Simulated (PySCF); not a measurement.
**C6H6F2O2: excited-state calculation**

C6H6F2O2, computed with TDA KT2/def2-SVPD, vertical, gas phase, core orbitals frozen in the response (PySCF 2.14.0).

Some settings of this run were made unusual or wrong on purpose. The geometry comes from this level: GFN2-xTB.

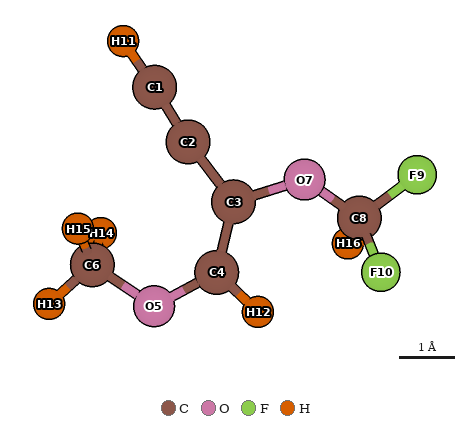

Fig. 1: The input geometry (ball-and-stick view, seen at a tilt; atoms are numbered from 1 in the order of the input).

The input
```
{"job": {"kind": "uv", "xc": "KT2", "basis": "def2-SVPD", "nstates": 12, "ntriplets": 0, "tda": true, "grid": 0, "scf": {"max_cycle": 68}}, "charge": 0, "multiplicity": 1}
C      1.305588     2.296327    -0.188601
C      0.612194     1.315708    -0.147636
C     -0.312827     0.246132    -0.135695
C     -0.093060    -1.051949     0.129736
O      1.028525    -1.690584     0.496332
C      2.233061    -0.964230     0.612330
O     -1.607392     0.681009    -0.492338
C     -2.644805     0.175118     0.186147
F     -3.650679     1.062293     0.161864
F     -3.144002    -0.950670    -0.401875
H      1.952910     3.121299    -0.213278
H     -0.912131    -1.756830     0.066202
H      2.985910    -1.692731     0.909047
H      2.152221    -0.184917     1.373638
H      2.512601    -0.507790    -0.339683
H     -2.425712    -0.089241     1.239882
```

The first line tells a small driver script what to run in PySCF; the rest is the geometry in Å.

Launched with:
```bash
OMP_NUM_THREADS=1 python <driver script> task.json out
```

The program's output
```
final grid: 14584 points
cycle   1  E = -590.2946487759  dE =  1.595e+00  |g| = 1.099e+00  |ddm| = 1.325e+01
cycle   2  E = -589.6959754105  dE =  5.987e-01  |g| = 2.121e+00  |ddm| = 4.867e+00
cycle   3  E = -590.4927571505  dE = -7.968e-01  |g| = 3.135e-01  |ddm| = 3.242e+00
cycle   4  E = -590.5093387645  dE = -1.658e-02  |g| = 1.773e-01  |ddm| = 7.139e-01
cycle   5  E = -590.5159269853  dE = -6.588e-03  |g| = 5.955e-02  |ddm| = 3.500e-01
cycle   6  E = -590.5166970635  dE = -7.701e-04  |g| = 2.319e-02  |ddm| = 1.328e-01
cycle   7  E = -590.5167961388  dE = -9.908e-05  |g| = 1.055e-02  |ddm| = 4.259e-02
cycle   8  E = -590.5168255068  dE = -2.937e-05  |g| = 3.132e-03  |ddm| = 1.996e-02
cycle   9  E = -590.5168280945  dE = -2.588e-06  |g| = 6.213e-04  |ddm| = 6.609e-03
cycle  10  E = -590.5168281804  dE = -8.586e-08  |g| = 2.218e-04  |ddm| = 1.587e-03
cycle  11  E = -590.5168281842  dE = -3.809e-09  |g| = 1.642e-04  |ddm| = 5.872e-04
cycle  12  E = -590.5168281898  dE = -5.668e-09  |g| = 2.779e-05  |ddm| = 3.376e-04
cycle  13  E = -590.5168281900  dE = -1.526e-10  |g| = 8.318e-06  |ddm| = 5.900e-05
converged SCF energy = -590.5168281900

Static polarisability (au): isotropic 88.121, principal 59.224 96.158 108.983

Singlet excitations
state   eV       nm        f      main configurations
  1   4.5738    271.1   0.00167   H->L+1 0.98
  2   5.2810    234.8   0.27074   H->L 0.80, H-1->L+1 0.09
  3   5.5729    222.5   0.00057   H-1->L 1.00
  4   5.6355    220.0   0.00510   H->L+2 1.00
  5   6.2158    199.5   0.01622   H->L+3 0.99
  6   6.2433    198.6   0.03644   H-2->L 0.75, H-1->L+1 0.18
  7   6.4559    192.0   0.00153   H->L+4 0.99
  8   6.6575    186.2   0.00402   H->L+5 0.98
  9   6.7709    183.1   0.00342   H-2->L+1 0.97
 10   6.8541    180.9   0.02217   H-3->L 0.83
 11   6.8975    179.8   0.01261   H->L+6 0.91
 12   7.0181    176.7   0.02876   H->L+7 0.67, H-1->L+1 0.12
```

What the run reported

```tsv
quantity	value
outcome	converged
total energy	−590.516828 hartree
HOMO	−5.68 eV
LUMO	−1.79 eV
dipole moment	3.86 D
mean polarisability	88.12 a.u.
lowest excitation	4.57 eV
hardware	1 CPU thread, shared host
wall time	50 s
peak memory	0.84 GiB
```

Diagnosis

Some settings of this run were drawn to be unusual or wrong; see grid = 0. It converged; results that depend on the unusual settings are not reference values.

Hardware: one thread of Arm Neoverse V1. The machine was shared with other jobs.
